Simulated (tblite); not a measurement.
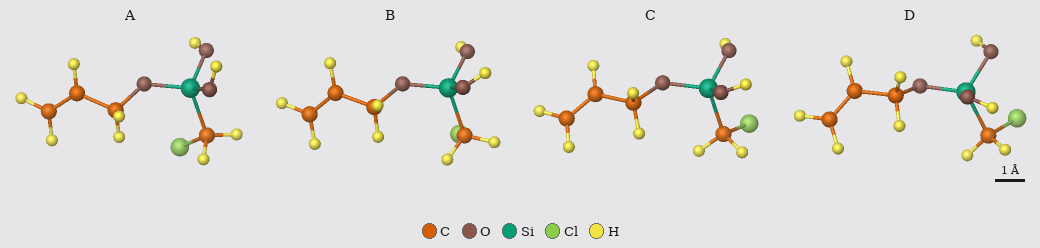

4 geometries from one relaxation of C4H9ClO3Si, in shuffled order. Style: ball-and-stick. Shown face on.

Computed with tblite 0.8.0, GFN2-xTB geometry optimisation, gas phase. 

Put them in the order of the run, from the start to the converged end.

Answer. D, C, B, A. They are steps 0, 106, 171, 244, at +91.6 kJ/mol, +4.72 kJ/mol, +2.46 kJ/mol relative to the last. The energy falls by 91.6 kJ/mol in 244 geometry steps. The Cl atom moves most after the best rigid fit: 2.24 Å. By element the largest moves are Cl 2.24 Å, H 1.47 Å, O 0.81 Å, C 0.56 Å, Si 0.30 Å. Among the contacts that change: O–Si 1.724 → 1.620 Å, O–Si 1.694 → 1.619 Å, H–O 1.002 → 0.954 Å, C–Si 1.869 → 1.913 Å. Among the angles between lasting bonds that change: C–O–Si 108.8° → 129.6°, Si–O–H 105.9° → 119.3°, Si–O–H 108.9° → 120.0°. Among other motions, groups turn about O–Si by about 110°, C–Si by about 60°, O–Si by about 55°. Cost: 3.4 s on 1 thread of Intel(R) Xeon(R) Processor @ 2.70GHz, on a shared host.
